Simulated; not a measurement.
# InGa5As6: a trial structure relaxed, part 2 of 3

The task: take a trial cell of InGa5As6 to zero force and stress.

DFT PBE, scalar-relativistic, plane waves, PAW. The steps go on from the part before.

## 3. Rough relaxation on the coarse mesh

Changes to input.yaml since step 2:

```diff
@@ -31 +31,6 @@
   eigenvalues: true
+relax:
+  adjacent_minimum: "off"
+  f_tol: 0.04
+  max_steps: 70
+  cell: { stress_tol: 0.4 }
```

On the command line:

```
dft run input.yaml --threads 1 --pin off --max-ram 2560MiB --backend cpu --events-out ev --progress --plain --runs-dir out
```

Log:

```text
Warning: RAYON_NUM_THREADS=1 ignored (pool sized by the plan → 1); use --threads N
Engine: dft, x86_64-unknown-linux-gnu
Pseudopotentials: kind: paw
Pseudopotential: In, paw, valence charge 13, recommended cutoff 420 eV (normal), In.paw
Pseudopotential: Ga, paw, valence charge 13, recommended cutoff 420 eV (normal), Ga.paw
Pseudopotential: As, paw, valence charge 15, recommended cutoff 420 eV (normal), As.paw
Functional definition: PBE
  parameter kappa = 0.804
  parameter beta = 0.06672455060314922
  exchange = pbe_x(kappa = kappa, mu = beta*pi^2/3)
  correlation = pbe_c(beta = beta)
Crystal: 12 atoms, lattice volume = 261.475 Å³
Basis set: ecut = 420 eV, 5145 PW (Γ), exchange–correlation on 54×54×240 points (8 copies of the dense FFT grid, shifted against one another)
Bands: 101, of which v1, the nominal top of the filled ones, is band 84 counted from 1 (83 counted from 0)
Symmetry: 8 space group operations
Space group: P-4m2 (ITA 115), of the structure as read, at distance tolerance 6.4e-5 Å
k-points: 6 of 16
Non-local potential: In, projectors of the file, l = 0: 2, l = 1: 2, l = 2: 2, l = 3: 2
Non-local potential: Ga, projectors of the file, l = 0: 2, l = 1: 2, l = 2: 3, l = 3: 1
Non-local potential: As, projectors of the file, l = 0: 2, l = 1: 2, l = 2: 3, l = 3: 1
PAW form: soft (Blöchl's): semilocal exchange-correlation on the pseudo side does not see the compensation charge
PAW one-centre angular grid: In, 590 points (default); XC on 64 Gauss nodes
PAW one-centre angular grid: Ga, 590 points (default); XC on 64 Gauss nodes
PAW one-centre angular grid: As, 590 points (default); XC on 64 Gauss nodes
Initial density: superposition of atomic densities (neutral atoms: chi_scale 0, normalization atom), corrected by the library's trained network
Initial wavefunctions: pseudopotential atomic-orbital guess
Functional: x = pbe(κ = 0.804, μ = 0.2195149727645171), c = pbe(β = 0.06672455060314922)
SCF iter   1: F=—  HF=-53651.955651 eV  |F-HF|=—  |Δ(HF+E_count)|=         —  Δρ=1.35e-3  dr2=7.10e-3  ethr=1.77e-3  ⟨swp⟩=6.0  Hψ=2342  notcnv=0
preconditioner: auto → Resta (q_TF=auto, 2.534 Å⁻¹)  ε∞=3.6  [insulator: Δε(μ)=0.783 eV  Ē_g=14.746 eV  σ=0.100 eV  W_gap=1.00  n_scr=84 (ndim 8)  ℏωp=23.9 eV  f_vac=0.070  D(μ)=0.00/eV (n_scr^D=0)  ε∞_Penn≈3.6]
SCF iter   2: F=—  HF=-53651.953148 eV  |F-HF|=—  |Δ(HF+E_count)|=   2.50e-3  Δρ=7.31e-4  dr2=1.64e-3  ethr=4.23e-6  ⟨swp⟩=2.2  Hψ=1040  notcnv=0
SCF iter   3: F=—  HF=-53651.953169 eV  |F-HF|=—  |Δ(HF+E_count)|=   2.02e-5  Δρ=3.13e-4  dr2=4.40e-4  ethr=9.77e-7  ⟨swp⟩=3.0  Hψ=1036  notcnv=0
SCF iter   4: F=—  HF=-53651.953198 eV  |F-HF|=—  |Δ(HF+E_count)|=   2.98e-5  Δρ=8.16e-5  dr2=2.43e-5  ethr=2.62e-7  ⟨swp⟩=2.0  Hψ=950  notcnv=0
SCF iter   5: F=—  HF=-53651.953300 eV  |F-HF|=—  |Δ(HF+E_count)|=   1.02e-4  Δρ=3.25e-5  dr2=3.19e-6  ethr=1.45e-8  ⟨swp⟩=2.0  Hψ=954  notcnv=0
SCF iter   6: F=—  HF=-53651.953303 eV  |F-HF|=—  |Δ(HF+E_count)|=   2.54e-6  Δρ=1.88e-5  dr2=9.96e-7  ethr=1.90e-9  ⟨swp⟩=2.0  Hψ=1044  notcnv=0
SCF iter   7: F=-53651.953303 eV  HF=-53651.953303 eV  |F-HF|=1.26e-7  |Δ(HF+E_count)|=   1.01e-7  Δρ=5.15e-6  dr2=8.41e-8  ethr=5.95e-11  ⟨swp⟩=7.5  Hψ=2950  notcnv=0
SCF 1 converged in 7 iterations: F = -53651.953303 eV  dr2 = 8.41e-8
relax step   1: F+E_penalty+E_count = -53651.95330324 eV  Δ(F+E_penalty+E_count) = +0.000e0 eV  max|allowed force component| = 2.121e0 eV/Å  Δτ_max = 0.0000 Å  P = +10.364 GPa  Ω = 261.475 Å³  (7 SCF iters, dr2 threshold 1.00e-7 eV, accepted)
Crystal: 12 atoms, lattice volume = 288.654 Å³
Basis set: ecut = 420 eV, 5665 PW (Γ), exchange–correlation on 54×54×240 points (8 copies of the dense FFT grid, shifted against one another)
Initial density: handed on by an earlier stage of this run
Initial wavefunctions: those handed on with the density
iter 1 solved again at ethr=1.07e-4 eV; its pass at ethr=3.10e-3 eV (dr2=1.80e-1 eV) is discarded
SCF iter   1: F=—  HF=-53653.259553 eV  |F-HF|=—  |Δ(HF+E_count)|=         —  Δρ=1.05e-2  dr2=1.80e-1  ethr=1.07e-4  ⟨swp⟩=1.5  Hψ=3182  notcnv=0
preconditioner: auto → LDOS  [insulator: Δε(μ)=0.136 eV  Ē_g=14.307 eV  σ=0.100 eV  W_gap=0.64  n_scr=84 (ndim 8)  ℏωp=22.7 eV  f_vac=0.115  D(μ)=1.43/eV (n_scr^D=4)  ε∞_Penn≈3.5  β→1.0]
SCF iter   2: F=—  HF=-53653.265121 eV  |F-HF|=—  |Δ(HF+E_count)|=   5.57e-3  Δρ=2.37e-3  dr2=2.79e-2  ethr=1.07e-4  ⟨swp⟩=2.7  Hψ=1193  notcnv=0
SCF iter   3: F=—  HF=-53653.258065 eV  |F-HF|=—  |Δ(HF+E_count)|=   7.06e-3  Δρ=8.72e-4  dr2=4.41e-3  ethr=1.66e-5  ⟨swp⟩=2.2  Hψ=1032  notcnv=0
SCF iter   4: F=—  HF=-53653.256327 eV  |F-HF|=—  |Δ(HF+E_count)|=   1.74e-3  Δρ=1.99e-4  dr2=2.25e-4  ethr=2.63e-6  ⟨swp⟩=2.0  Hψ=1127  notcnv=0  defer=1
SCF iter   5: F=—  HF=-53653.256315 eV  |F-HF|=—  |Δ(HF+E_count)|=   1.13e-5  Δρ=5.31e-5  dr2=1.05e-5  ethr=1.34e-7  ⟨swp⟩=2.0  Hψ=1098  notcnv=0  defer=1
SCF iter   6: F=—  HF=-53653.256318 eV  |F-HF|=—  |Δ(HF+E_count)|=   2.28e-6  Δρ=2.12e-5  dr2=1.43e-6  ethr=7.14e-10  ⟨swp⟩=9.0  Hψ=3294  notcnv=0
SCF iter   7: F=-53653.256318 eV  HF=-53653.256318 eV  |F-HF|=6.14e-8  |Δ(HF+E_count)|=   1.39e-7  Δρ=5.78e-6  dr2=1.19e-7  ethr=7.14e-10  ⟨swp⟩=5.0  Hψ=2490  notcnv=0
SCF 2 converged in 7 iterations: F = -53653.256318 eV  dr2 = 1.19e-7
relax step   2: F+E_penalty+E_count = -53653.25631780 eV  Δ(F+E_penalty+E_count) = -1.303e0 eV  max|allowed force component| = 1.426e-1 eV/Å  Δτ_max = 0.1948 Å  P = +1.616 GPa  Ω = 288.654 Å³  energy of the carried Pulay correction = -6.320e-3 eV  (7 SCF iters, dr2 threshold 1.20e-6 eV, accepted)
Crystal: 12 atoms, lattice volume = 294.928 Å³
Basis set: ecut = 420 eV, 5745 PW (Γ), exchange–correlation on 54×54×240 points (8 copies of the dense FFT grid, shifted against one another)
iter 1 solved again at ethr=5.67e-6 eV; its pass at ethr=3.10e-3 eV (dr2=9.53e-3 eV) is discarded
SCF iter   1: F=—  HF=-53653.304890 eV  |F-HF|=—  |Δ(HF+E_count)|=         —  Δρ=2.59e-3  dr2=9.60e-3  ethr=5.67e-6  ⟨swp⟩=2.0  Hψ=3046  notcnv=0
preconditioner: auto → LDOS  [insulator: Δε(μ)=1.265 eV  Ē_g=14.213 eV  σ=0.100 eV  W_gap=0.72  n_scr=84 (ndim 8)  ℏωp=22.5 eV  f_vac=0.104  D(μ)=2.23/eV (n_scr^D=6)  ε∞_Penn≈3.5  β→1.0]
SCF iter   2: F=—  HF=-53653.304732 eV  |F-HF|=—  |Δ(HF+E_count)|=   1.59e-4  Δρ=5.21e-4  dr2=8.53e-4  ethr=5.67e-6  ⟨swp⟩=2.0  Hψ=930  notcnv=0
SCF iter   3: F=—  HF=-53653.304533 eV  |F-HF|=—  |Δ(HF+E_count)|=   1.98e-4  Δρ=1.43e-4  dr2=1.18e-4  ethr=5.07e-7  ⟨swp⟩=2.0  Hψ=1051  notcnv=0
SCF iter   4: F=—  HF=-53653.304467 eV  |F-HF|=—  |Δ(HF+E_count)|=   6.59e-5  Δρ=3.65e-5  dr2=6.68e-6  ethr=7.04e-8  ⟨swp⟩=2.0  Hψ=1111  notcnv=0
SCF iter   5: F=-53653.304464 eV  HF=-53653.304465 eV  |F-HF|=5.93e-7  |Δ(HF+E_count)|=   2.39e-6  Δρ=1.21e-5  dr2=4.78e-7  ethr=7.14e-10  ⟨swp⟩=8.0  Hψ=3251  notcnv=0
SCF 3 converged in 5 iterations: F = -53653.304464 eV  dr2 = 4.78e-7
relax step   3: F+E_penalty+E_count = -53653.30446437 eV  Δ(F+E_penalty+E_count) = -4.815e-2 eV  max|allowed force component| = 3.104e-2 eV/Å  Δτ_max = 0.0341 Å  P = +0.484 GPa  Ω = 294.928 Å³  energy of the carried Pulay correction = -7.692e-3 eV  (5 SCF iters, dr2 threshold 1.20e-6 eV, accepted)
[... 10 lines left out ...]
relax step   4: F+E_penalty+E_count = -53653.30782540 eV  Δ(F+E_penalty+E_count) = -3.361e-3 eV  max|allowed force component| = 2.782e-2 eV/Å  Δτ_max = 0.0068 Å  P = -0.138 GPa  Ω = 298.361 Å³  energy of the carried Pulay correction = -8.430e-3 eV  (5 SCF iters, dr2 threshold 6.80e-7 eV, accepted)
Basis set: ecut = 420 eV, 5801 PW (Γ), exchange–correlation on 60×60×240 points (8 copies of the dense FFT grid, shifted against one another)
Initial wavefunctions: pseudopotential atomic-orbital guess (no wavefunctions were taken with the density)
iter 1 solved again at ethr=3.61e-7 eV; its pass at ethr=3.10e-3 eV (dr2=6.07e-4 eV) is discarded
SCF iter   1: F=—  HF=-53653.266506 eV  |F-HF|=—  |Δ(HF+E_count)|=         —  Δρ=9.49e-4  dr2=9.37e-5  ethr=3.61e-7  ⟨swp⟩=2.2  Hψ=3352  notcnv=0
preconditioner: auto → LDOS  [insulator: Δε(μ)=1.238 eV  Ē_g=14.168 eV  σ=0.100 eV  W_gap=0.66  n_scr=84 (ndim 8)  ℏωp=22.3 eV  f_vac=0.100  D(μ)=2.04/eV (n_scr^D=6)  ε∞_Penn≈3.5  β→1.0]
SCF iter   2: F=—  HF=-53653.317185 eV  |F-HF|=—  |Δ(HF+E_count)|=   5.07e-2  Δρ=8.48e-5  dr2=4.14e-5  ethr=5.58e-8  ⟨swp⟩=2.8  Hψ=1008  notcnv=0
SCF iter   3: F=—  HF=-53653.317121 eV  |F-HF|=—  |Δ(HF+E_count)|=   6.41e-5  Δρ=4.25e-5  dr2=4.48e-6  ethr=2.46e-8  ⟨swp⟩=2.0  Hψ=931  notcnv=0
SCF iter   4: F=—  HF=-53653.317260 eV  |F-HF|=—  |Δ(HF+E_count)|=   1.39e-4  Δρ=2.65e-5  dr2=2.08e-6  ethr=2.67e-9  ⟨swp⟩=2.0  Hψ=991  notcnv=0
SCF iter   5: F=—  HF=-53653.317261 eV  |F-HF|=—  |Δ(HF+E_count)|=   3.66e-7  Δρ=3.80e-6  dr2=3.34e-8  ethr=1.24e-9  ⟨swp⟩=2.0  Hψ=931  notcnv=0
SCF iter   6: F=-53653.317261 eV  HF=-53653.317261 eV  |F-HF|=2.10e-8  |Δ(HF+E_count)|=   2.23e-8  Δρ=1.20e-6  dr2=3.97e-9  ethr=4.57e-12  ⟨swp⟩=5.2  Hψ=2360  notcnv=0
SCF 5 converged in 6 iterations: F = -53653.317261 eV  dr2 = 3.97e-9
relax step   5: F+E_penalty+E_count = -53653.31726088 eV  Δ(F+E_penalty+E_count) = -9.435e-3 eV  max|allowed force component| = 2.751e-2 eV/Å  Δτ_max = 0.0000 Å  P = -0.119 GPa  Ω = 298.361 Å³  stress off target by 1.49e-1 GPa  SCF on the basis re-selected at this cell (its energy is not comparable with the rows above)  (6 SCF iters)
basis re-selected at this cell: Δ(F+E_penalty+E_count) = -9.435e-3 eV, ΔP = +0.019 GPa vs the last step (what re-selecting the basis moved, of the pressure what is left beyond the Pulay correction that the steps carried, after the strain that the cell walked since its last selection, with what the two solves' SCF thresholds leave and, on support functions, any second-order correction that the steps lacked; it is no measure of the basis error at this ecutwfc). The dense FFT grid was sized anew with the basis: this SCF ran on 30×30×120 points, the steps before it on 27×27×120, so part of this shift can come from that change (see relax.cell in the input reference). This SCF's stress stands 1.49e-1 GPa from its target on what of the cell is left free (relax.cell.stress_tol is 4.00e-1 GPa) and its largest allowed force component is 2.75e-2 eV/Å (relax.f_tol is 4.00e-2 eV/Å): within both
SCF converged after 6 iterations
Free energy (F): -53653.317261 eV
Harris-Foulkes:  -53653.317261 eV  (|F-HF|=2.10e-8)
Internal energy: -53653.307084 eV  (E = F + TS)
E sigma→0 (E₀):  -53653.312172 eV
Entropy (-TS):   -0.010177 eV (-0.848 meV/atom)
Fermi energy:    7.393281 eV
--- Per-component energies (eV) ---
  E_band       = -1982.969838
  E_kinetic    = 1435.657003
  E_local      = -23602.366982  (includes V_loc(G=0)·N_el)
  E_nonlocal   = -1532.429499
  E_hartree    = 11773.829927
  E_xc         = -1032.535685
  E_vxc        = -860.107414  (∫ρ·V_xc dr)
  E_paw        = -25112.573530  (= ΣΔE_a)
  E_vpaw       = -971.380506  (= ΣTr[D̂ρ^β])
  E_aug_tail   = -0.000498  (compensation charges beyond the density's cutoff)
  E_ewald      = -15582.887820
  E_smearing   = -0.010177  (= −TS)
  E_closure    = -0.000000  (closes the sum)
  Σ components = -53653.317261   (vs F -53653.317261, Δ=0.00e0)
--- Forces (eV/Å), atoms counted from 1 ---
  atom   1  In     0.00000000    -0.00000000     0.00000000
  atom   2  Ga    -0.00000000    -0.00000000     0.00000000
  atom   3  Ga     0.00000000     0.00000000    -0.00510861
  atom   4  Ga    -0.00000000     0.00000000     0.00080491
  atom   5  Ga     0.00000000     0.00000000    -0.00080491
  atom   6  Ga     0.00000000    -0.00000000     0.00510861
  atom   7  As     0.00000000     0.00000000    -0.00166572
  atom   8  As    -0.00000000     0.00000000     0.02750706
  atom   9  As     0.00000000     0.00000000    -0.02750706
  atom  10  As     0.00000000     0.00000000     0.00166572
  atom  11  As     0.00000000     0.00000000    -0.00163347
  atom  12  As     0.00000000     0.00000000     0.00163347
  max |Σ_I F_I| component: 9.86e-26 eV/Å
--- Stress (GPa, compression-positive) ---
       -0.104260       0.000000      -0.000000
        0.000000      -0.104260      -0.000000
       -0.000000      -0.000000      -0.149286
  P = ⅓ Tr σ = -0.1193 GPa (-1.193 kbar)
--- Band table (eV; the first three rows and the last of 6) ---
  k-point 0: bands = ["-27.7186", "-27.7186", "-27.7175", "-27.7175", "-27.7146", "-27.7146", "-27.7144", "-27.7144", "-27.7138", "-27.7138", "-27.7127", "-27.7127", "-27.7105", "-27.7103", "-27.7091", "-27.7088", "-27.7045", "-27.7045", "-27.7006", "-27.7002", "-27.6303", "-27.6303", "-27.6264", "-27.6264", "-27.6217", "-27.6217", "-27.6099", "-27.6097", "-27.6041", "-27.6040", "-7.4181", "-7.4095", "-7.3891", "-7.3594", "-7.3453", "-7.3453", "-7.3407", "-7.3407", "-7.3340", "-7.3277", "-7.3277", "-7.3141", "-7.3141", "-7.3097", "-7.3092", "-7.3021", "-7.3021", "-7.2945", "-7.2868", "-7.2799", "-7.2772", "-7.2771", "-7.2605", "-7.2568", "-7.2523", "-7.0453", "-6.9109", "-6.9109", "-6.8526", "-6.8402", "-4.8470", "-4.5043", "-4.3371", "-3.4503", "-3.3523", "-2.6147", "1.0359", "2.2588", "2.2997", "4.6292", "4.6490", "4.8059", "4.8059", "5.1677", "5.1677", "5.4036", "5.4036", "6.3266", "6.3266", "6.5495", "6.5495", "7.2646", "7.3584", "7.3584", "7.3649", "8.7509", "8.7621", "8.9618", "9.0420", "9.4938", "9.6879", "9.9795", "10.1257", "10.2463", "10.3125", "11.1130", "11.1264", "11.1264", "12.4311", "12.4311", "12.5609"]
  k-point 1: bands = ["-27.7187", "-27.7186", "-27.7177", "-27.7175", "-27.7147", "-27.7146", "-27.7144", "-27.7141", "-27.7140", "-27.7139", "-27.7125", "-27.7123", "-27.7104", "-27.7102", "-27.7088", "-27.7085", "-27.7046", "-27.7046", "-27.7007", "-27.7004", "-27.6304", "-27.6303", "-27.6263", "-27.6261", "-27.6218", "-27.6217", "-27.6096", "-27.6094", "-27.6042", "-27.6041", "-7.4103", "-7.4055", "-7.3901", "-7.3733", "-7.3655", "-7.3577", "-7.3426", "-7.3383", "-7.3273", "-7.3265", "-7.3212", "-7.3174", "-7.3162", "-7.3095", "-7.3074", "-7.3034", "-7.3031", "-7.2867", "-7.2822", "-7.2801", "-7.2785", "-7.2776", "-7.2618", "-7.2586", "-7.2559", "-7.0249", "-6.9461", "-6.9092", "-6.8489", "-6.8437", "-4.4302", "-4.1286", "-3.9677", "-3.2431", "-3.1766", "-2.6663", "1.1556", "1.6225", "1.7359", "2.9253", "3.0426", "3.8952", "4.2781", "4.8153", "4.9023", "5.1810", "5.4816", "5.7015", "6.1960", "6.3825", "6.5973", "6.6139", "6.6897", "7.1191", "8.6011", "8.6986", "9.1558", "9.2671", "9.4331", "9.8209", "11.3052", "11.5420", "11.5493", "11.5534", "11.6192", "11.7832", "11.8090", "12.0660", "12.1740", "12.4483", "12.9310"]
  k-point 2: bands = ["-27.7188", "-27.7185", "-27.7178", "-27.7175", "-27.7147", "-27.7145", "-27.7144", "-27.7142", "-27.7141", "-27.7139", "-27.7123", "-27.7119", "-27.7103", "-27.7102", "-27.7083", "-27.7082", "-27.7046", "-27.7046", "-27.7006", "-27.7006", "-27.6306", "-27.6303", "-27.6263", "-27.6259", "-27.6219", "-27.6217", "-27.6094", "-27.6091", "-27.6042", "-27.6042", "-7.4042", "-7.3993", "-7.3925", "-7.3919", "-7.3911", "-7.3669", "-7.3399", "-7.3357", "-7.3251", "-7.3214", "-7.3192", "-7.3185", "-7.3172", "-7.3125", "-7.3122", "-7.2982", "-7.2970", "-7.2832", "-7.2799", "-7.2775", "-7.2761", "-7.2755", "-7.2625", "-7.2603", "-7.2598", "-7.0194", "-6.9652", "-6.9076", "-6.8576", "-6.8328", "-3.4392", "-3.4360", "-3.3787", "-3.3780", "-3.2248", "-3.1462", "1.2341", "1.2430", "1.3271", "1.4917", "1.9264", "2.2101", "4.3405", "4.4415", "5.7007", "5.7385", "5.8090", "5.8356", "6.0816", "6.0894", "6.1254", "6.1319", "6.1438", "6.7602", "8.6465", "8.6739", "8.7162", "8.8972", "9.6751", "10.0166", "11.5836", "11.9477", "12.0012", "12.0057", "12.0257", "12.0911", "12.1724", "12.2116", "12.6261", "12.8043", "12.8239"]
  k-point 5: bands = ["-27.7189", "-27.7189", "-27.7179", "-27.7179", "-27.7150", "-27.7149", "-27.7142", "-27.7138", "-27.7138", "-27.7138", "-27.7115", "-27.7115", "-27.7099", "-27.7099", "-27.7076", "-27.7076", "-27.7048", "-27.7048", "-27.7008", "-27.7008", "-27.6307", "-27.6304", "-27.6258", "-27.6258", "-27.6221", "-27.6217", "-27.6087", "-27.6087", "-27.6044", "-27.6044", "-7.4263", "-7.4263", "-7.4164", "-7.4164", "-7.3959", "-7.3959", "-7.3124", "-7.3124", "-7.3122", "-7.3121", "-7.3008", "-7.3008", "-7.2971", "-7.2967", "-7.2966", "-7.2964", "-7.2911", "-7.2903", "-7.2879", "-7.2815", "-7.2789", "-7.2740", "-7.2693", "-7.2645", "-7.2639", "-6.9980", "-6.9980", "-6.8808", "-6.8705", "-6.8238", "-2.7329", "-2.7329", "-2.7057", "-2.7057", "-2.5114", "-2.5114", "0.7781", "0.8080", "0.8638", "0.9016", "0.9091", "1.9053", "4.2941", "4.3294", "4.4185", "4.4432", "4.4452", "4.4452", "4.5346", "4.5346", "4.9412", "4.9756", "4.9756", "5.0588", "8.9645", "8.9645", "9.0691", "9.2215", "10.6224", "10.6224", "10.6635", "10.7004", "10.7105", "10.7105", "10.8625", "10.8874", "14.1106", "14.1106", "14.3366", "14.3366", "14.4248"]
--- Relaxed structure (4 steps of the walk, 4 accepted, 1 SCFs on fresh bases) ---
  F+E_penalty+E_count = -53653.31726088 eV   max|allowed force component| = 2.751e-2 eV/Å   (the final SCF, on the basis selected at the relaxed cell)
  cell:  # Å, volume = 298.3608 Å³
    - [4.148720273545607, -9.517401448351383e-34, 0.0]
    - [-9.517401448351383e-34, 4.148720273545607, 0.0]
    - [0.0, 0.0, 17.33458534541739]
  atoms:
    - { symbol: In, position: [0.5, 0.5, 0.4999999999999999] }
    - { symbol: Ga, position: [-2.3200500910473066e-33, 0.0, -6.685231848820893e-20] }
    - { symbol: Ga, position: [0.5, 0.5, 0.16236827861104128] }
    - { symbol: Ga, position: [-4.18502906090845e-34, 1.6472184286297693e-83, 0.32481676293791695] }
    - { symbol: Ga, position: [-1.9787467501576852e-33, 0.0, 0.6751832370620827] }
    - { symbol: Ga, position: [0.5, 0.5, 0.8376317213889586] }
    - { symbol: As, position: [0.5, 0.0, 0.24350822601771527] }
    - { symbol: As, position: [4.262228626109676e-33, 0.5, 0.40517087068920016] }
    - { symbol: As, position: [0.5, 0.0, 0.5948291293107997] }
    - { symbol: As, position: [-2.8441945074135103e-35, 0.5, 0.7564917739822845] }
    - { symbol: As, position: [0.5, 0.0, 0.9188487051142354] }
    - { symbol: As, position: [2.4094390612803026e-33, 0.5, 0.08115129488576438] }
```

Wall time 2.4 min (1 thread of Intel Xeon at 2.50GHz (Skylake/Cascade Lake), shared host); peak memory 0.65 GiB.

Step by step:

| step | energy from step 1 (eV/cell) | largest force component (eV/Å) | pressure (GPa) | volume (Å³) |
| --- | --- | --- | --- | --- |
| 1 | 0.0000 | 2.1212 | 10.36 | 261.48 |
| 2 | -1.3030 | 0.1426 | 1.62 | 288.65 |
| 3 | -1.3512 | 0.0310 | 0.48 | 294.93 |
| 4 | -1.3545 | 0.0278 | -0.14 | 298.36 |
| 5 | -1.3640 | 0.0275 | -0.12 | 298.36 |

Step 1 is the start. Step 5 repeats the geometry before it on a plane-wave basis chosen anew for that cell, so its energy need not be comparable with the rows above.

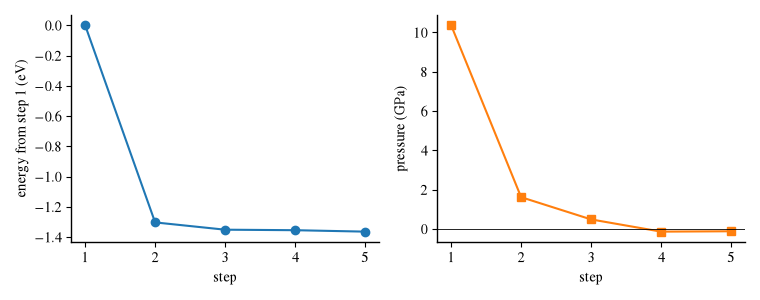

Energy and pressure along the relaxation.

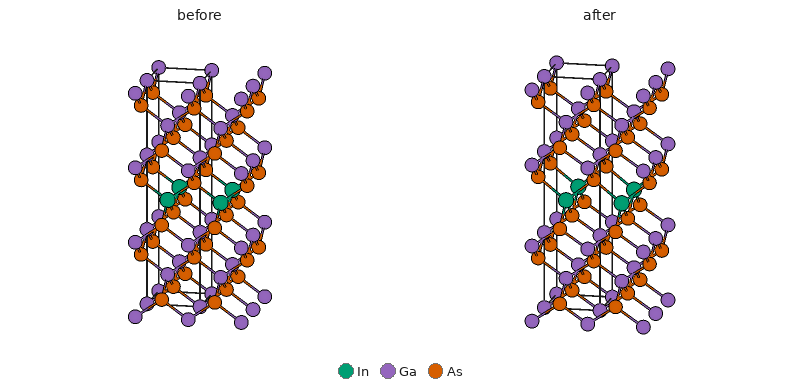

The structure before (left) and after (right) the relaxation, drawn at the same scale.

|  | before | after | change |
| --- | --- | --- | --- |
| a (Å) | 3.950 | 4.149 | +5.0 % |
| b (Å) | 3.950 | 4.149 | +5.0 % |
| c (Å) | 16.758 | 17.335 | +3.4 % |
| volume (Å³/atom) | 21.79 | 24.86 | +14.1 % |
| shortest distance (Å) | 2.419 | 2.499 | +3.3 % |
| space group (0.01 Å) | P-4m2 | P-4m2 | same |

The run keeps the 8 symmetry operations of the start, so it could not have lowered the symmetry.

(Part 2 of 3 ends here.)
